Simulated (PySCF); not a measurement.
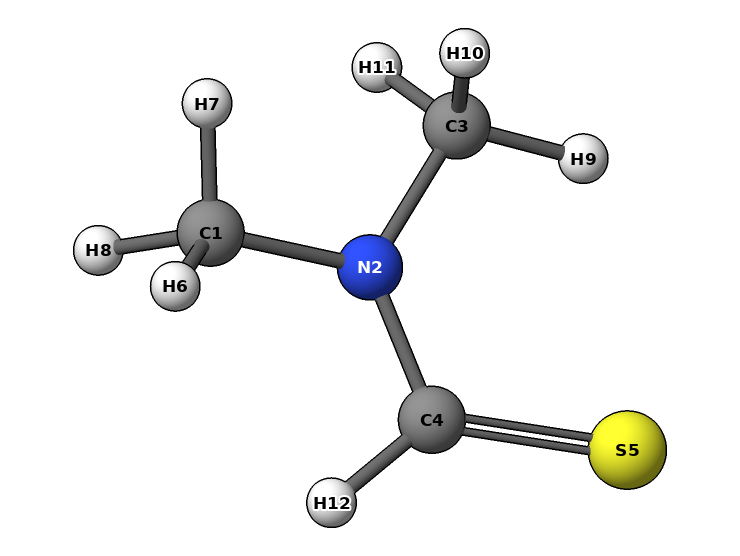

The questions are on isotropic NMR shieldings of the C atoms. Geometry: a frame of a GFN2-xTB molecular-dynamics simulation, not a minimum. Properties computed with GIAO PBE0/pcSseg-1 NMR shielding, non-relativistic, gas phase (PySCF 2.14.0).

List the isotropic NMR shieldings of the C atoms.

```json
{"atom": "C1", "σ (ppm)": "144.2"}
{"atom": "C3", "σ (ppm)": "144.1"}
{"atom": "C4", "σ (ppm)": "−25.0"}
```

Time and hardware: the PBE0/pcSseg-1 NMR shielding run behind this (12 atoms in its input) took 23 s of wall time on one thread (processor not recorded).
